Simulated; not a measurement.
C₃H₄OS: several calculations on one system

Part 1: Relaxation

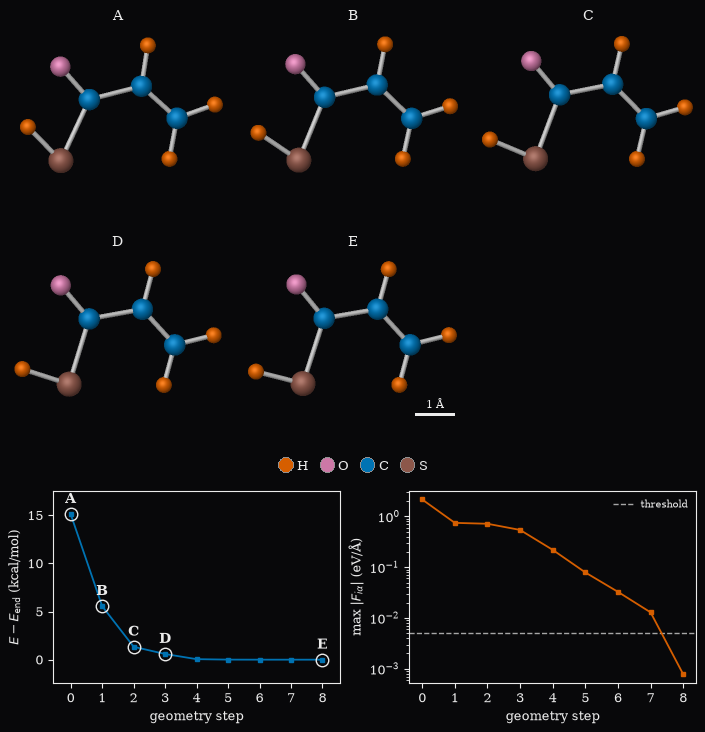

Frames of a relaxation of C$_{3}$H$_{4}$OS (started from a transition state, displaced along its imaginary mode), marked on the history of the run. The picture is a ball-and-stick view, seen at a tilt.

Theory: RKS PBE0-D4/def2-TZVP. Set-up: force threshold 0.005 eV/Å; at most 200 steps.

Question: Describe the path.

Answer: After 8 geometry steps the energy has fallen by 15.1 kcal/mol. Largest force component: 2.2 eV/Å at the start, 0.00078 eV/Å at the end. The atom that moves furthest after the best rigid fit is an H atom (0.52 Å). Largest moves by element: H 0.52 Å, O 0.22 Å, S 0.21 Å, C 0.19 Å. Some distances before and after: H–S 1.297 → 1.341 Å, C–S 1.760 → 1.792 Å, C–C 1.455 → 1.477 Å, C–C 1.322 → 1.326 Å. Bond angles that change, for instance: H–S–C 70.4° → 92.6°, C–C–S 127.7° → 115.7°, O–C–S 112.5° → 122.1°. The run took 25 s on 4 threads of Arm Neoverse V1 (shared host). From step 0 to 1: an H atom moves most (0.19 Å), energy −9.56 kcal/mol. From step 1 to 2: an H atom moves most (0.20 Å), energy −4.22 kcal/mol. From step 2 to 3: an H atom moves most (0.11 Å), energy −0.75 kcal/mol. From step 3 to 8: an H atom moves most (0.08 Å), energy −0.59 kcal/mol.

| step | E − E(0), kcal/mol | largest force component, eV/Å |
| --- | --- | --- |
| 0 | 0.00 | 2.1590 |
| 1 | -9.56 | 0.7476 |
| 2 | -13.79 | 0.7180 |
| 3 | -14.54 | 0.5427 |
| 4 | -15.07 | 0.2198 |
| 5 | -15.12 | 0.0789 |
| 6 | -15.13 | 0.0327 |
| 7 | -15.13 | 0.0129 |
| 8 | -15.13 | 0.0008 |

Part 2: Relaxation

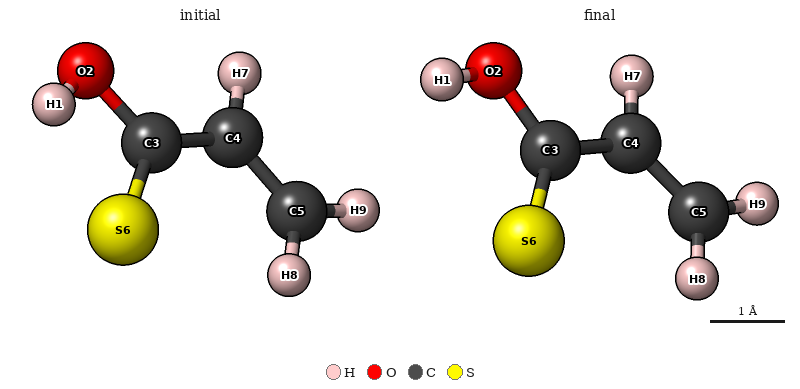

The structure of C3H4OS (started from a transition state, displaced along its imaginary mode) before (left) and after (right) a relaxation, at one scale.

A ball-and-stick model, seen at a tilt.

All numbers below come from an electronic-structure code, RKS PBE0-D4/def2-TZVP.

The input:
```yaml
crystal:
  periodic: [false, false, false]
  atoms:
    - {symbol: H, position_ang: [-0.931983, -2.082929, 0.969284]}
    - {symbol: O, position_ang: [-1.412054, -1.336197, 0.777087]}
    - {symbol: C, position_ang: [-0.309358, -0.726399, 0.334963]}
    - {symbol: C, position_ang: [-0.340393, 0.640906, -0.178917]}
    - {symbol: C, position_ang: [0.787570, 1.210570, -0.610184]}
    - {symbol: S, position_ang: [0.956729, -1.769645, 0.490166]}
    - {symbol: H, position_ang: [-1.283533, 1.179065, -0.203716]}
    - {symbol: H, position_ang: [1.724672, 0.662549, -0.580327]}
    - {symbol: H, position_ang: [0.808349, 2.222080, -0.998357]}
basis:
  gaussian: {orbitals: def2-TZVP}
hamiltonian: {xc: pbe0, dispersion: d4}
relax: {f_tol: 0.005, max_steps: 200}
```

Run as
```bash
dft run in.yaml --threads 4 --pin off --events-out ev --progress --plain --max-ram 9574MiB
```

Describe what moved and what it gained.

The largest move after the best rigid fit is that of H1, 0.39 Å. By element the largest moves are H 0.39 Å, S 0.17 Å, O 0.14 Å, C 0.13 Å. Among the contacts that change: H1–S6 1.974 → 2.531 Å, H1–O2 0.908 → 0.969 Å, C3–S6 1.648 → 1.633 Å, C4–C5 1.335 → 1.328 Å. Among the angles between lasting bonds that change: H1–O2–C3 90.5° → 106.9°, O2–C3–S6 108.3° → 122.4°, O2–C3–C4 121.8° → 110.5°. Over 7 accepted moves (9 points after the start) the energy falls by 16.5 kcal/mol. The largest force component goes from 4.7 to 0.0012 eV/Å. The line search rejected the trial steps at points 3, 6 of the run, counted from 0.

Part 3: Reaction

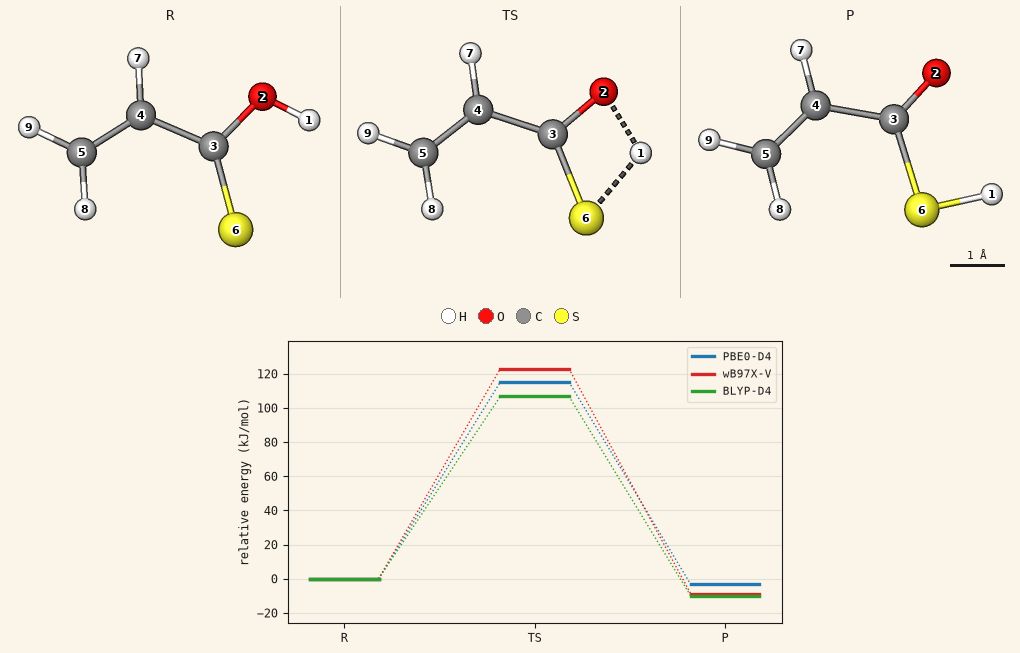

A reaction step of C3H4OS, with its energy diagram. The picture is a ball-and-stick view, seen from a free direction. Dashed sticks mark bonds that form or break.

Stationary points at PBE0-D4/def2-TZVP, single-point energies with PBE0-D4, wB97X-V, BLYP-D4 (def2-TZVPP where no basis is named). The energies are electronic, without zero-point or thermal terms, and both ends are the minima reached downhill from the saddle, with any fragments still in contact.

### What happens, and what does it cost?

From R over the saddle to P, a bond forms: H1–S6 (2.53 → 1.63 → 1.34 Å). A bond breaks: H1–O2 (0.97 → 1.35 → 2.51 Å). The saddle has one imaginary mode, 1708i cm⁻¹. With PBE0-D4 the barrier is 115.3 kJ/mol from R and 118.6 kJ/mol from P, and P lies 3.3 kJ/mol below R.

```csv
level,barrier from R (kJ/mol),barrier from P (kJ/mol),P less R (kJ/mol)
PBE0-D4,115.3,118.6,−3.3
wB97X-V,123.1,131.9,−8.8
BLYP-D4,106.8,116.8,−10.0
```
